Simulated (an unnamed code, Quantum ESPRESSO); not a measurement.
# Predicting the next point of a tunnelling series: MgO(001) barriers between TiN(100) leads

Method. Quantum ESPRESSO 7.5 (pw.x, pwcond.x), PBE, PseudoDojo norm-conserving; geometry as built. T is the transmission per spin at the Fermi level, averaged over the mesh across the current, in a cell of 9.03 Å². The series steps the number of barrier layers.

| width (layers) | T |
| --- | --- |
| 1 | 0.235 |
| 2 | 0.0155 |
| 3 | 0.00264 |
| 4 | 0.000691 |
| 5 | 0.000197 |

**Question.** What is T at 6 layers?

By hand: In the tunnelling regime ln T falls linearly. The last two rows give a slope of ln(0.000691/0.000197)/(5 − 4) = 1.255 per layer, so T(6) ≈ 0.000197 × exp(−1.255 × 1) = 5.62e−5.

**The withheld run.** T = 5.64e−5; the estimate is 1.00 times that. The slope over the last interval is 1.250: the same within 8 %. Points of the mesh with over 2.5 times the mean carry 100 % of this T, so the value leans on the mesh.

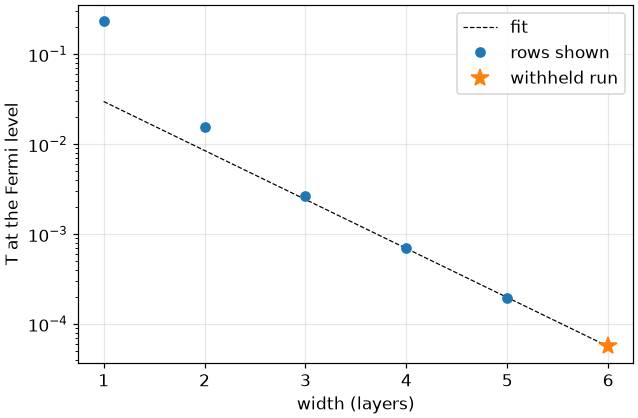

The rows shown, the fit and the withheld run.

**Limits.** Short leads, unrelaxed atoms, a barrier without the image potential and an untested mesh.

Wall times in the study that this comes from, which may hold more runs than are used here (PBE), all on 8 MPI ranks of Arm Neoverse N1, shared host:

| program | run | formula | atoms | k-mesh | cutoff | wall time |
| --- | --- | --- | --- | --- | --- | --- |
| Quantum ESPRESSO's pw.x | SCF | MgTi13N13O | 28 | 8×8×1 | 76 Ry | 11 min |
| Quantum ESPRESSO's pwcond.x | transmission | MgTi13N13O | 28 | – | – | 2 min |
| Quantum ESPRESSO's pw.x | SCF | MgTi6N6O | 28 | 8×8×1 | 76 Ry | 9.5 min |
| Quantum ESPRESSO's pwcond.x | transmission | MgTi6N6O | 28 | – | – | 2.1 min |
| Quantum ESPRESSO's pw.x | SCF | Mg3Ti13N13O3 | 32 | 8×8×1 | 76 Ry | 15 min |
| Quantum ESPRESSO's pwcond.x | transmission | Mg3Ti13N13O3 | 32 | – | – | 2.5 min |
| Quantum ESPRESSO's pw.x | SCF | MgTi3N3O | 32 | 8×8×1 | 76 Ry | 14 min |
| Quantum ESPRESSO's pwcond.x | transmission | MgTi3N3O | 32 | – | – | 2.4 min |
| Quantum ESPRESSO's pw.x | SCF | Mg5Ti13N13O5 | 36 | 8×8×1 | 76 Ry | 22 min |
| Quantum ESPRESSO's pwcond.x | transmission | Mg5Ti13N13O5 | 36 | – | – | 3 min |
| Quantum ESPRESSO's pw.x | SCF | MgTi2N2O | 36 | 8×8×1 | 76 Ry | 26 min |
| Quantum ESPRESSO's pwcond.x | transmission | MgTi2N2O | 36 | – | – | 3.1 min |

Each time is that of one step. Some steps read the files of earlier runs, which need not all be listed here.
